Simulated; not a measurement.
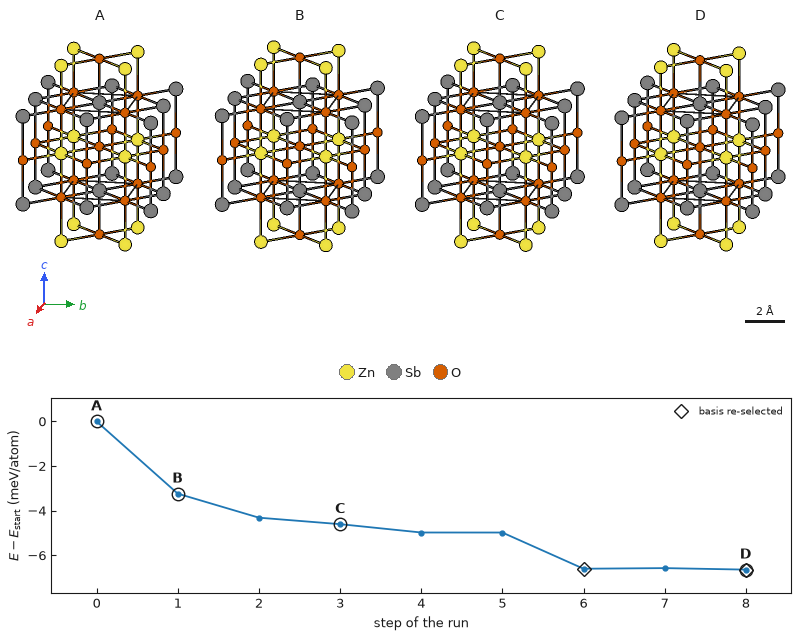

Frames of a relaxation of crystalline ZnSbO$_{2}$ (a generated structure, set up in P4/mmm), marked on the history of the run. The picture is a ball-and-stick view of the cell of the calculation, seen slightly off an axis.

Level of theory: DFT PBE, scalar-relativistic, plane waves, PAW. (plane-wave cutoff 420 eV; k-point mesh 14 × 14 × 10; occupations gaussian; smearing width 0.1 eV; no spin polarisation; cell and atoms relaxed; force threshold 0.01 eV/Å; at most 80 steps)

What happens along the run?

The energy falls by 6.6 meV per atom in 6 accepted moves (8 points after the start). All forces vanish by symmetry, so only the cell relaxes. The pressure goes from 4.02 to 0.02 GPa. At 2 points the geometry stayed and the basis and grid were re-selected for the new cell (energy shift of 1.6 meV per atom at most each time). No atom moves by more than 0.005 Å relative to the cell. The drawn cell changes as follows: a = b 3.387 → 3.461 Å (+2.2 %), c 4.736 → 4.689 Å (−1.0 %); the volume changes by +3.4 %. Some distances before and after: O–Zn 2.395 → 2.448 Å, O–Sb 2.395 → 2.448 Å, O–Zn 2.368 → 2.345 Å, O–Sb 2.368 → 2.345 Å. The space group stays P4/mmm (No. 123). Energy changes below include the shifts from bases selected anew. From step 0 to 1: volume +4.2 %, energy −3.2 meV per atom. From step 1 to 3: volume −0.9 %, energy −1.4 meV per atom. From step 3 to 8: volume +0.2 %, energy −2.0 meV per atom.

Cost: the PBE cell relaxation behind this (4 atoms in its input) took 2.7 min of wall time on one thread of Intel Xeon at 2.7 GHz, with a peak memory of 0.56 GiB. The command was `dft run input.yaml --threads 1 --pin off --max-ram 2560MiB --backend cpu --events-out ev --progress --plain --runs-dir out`. The host was shared with other jobs. The program was a development build.
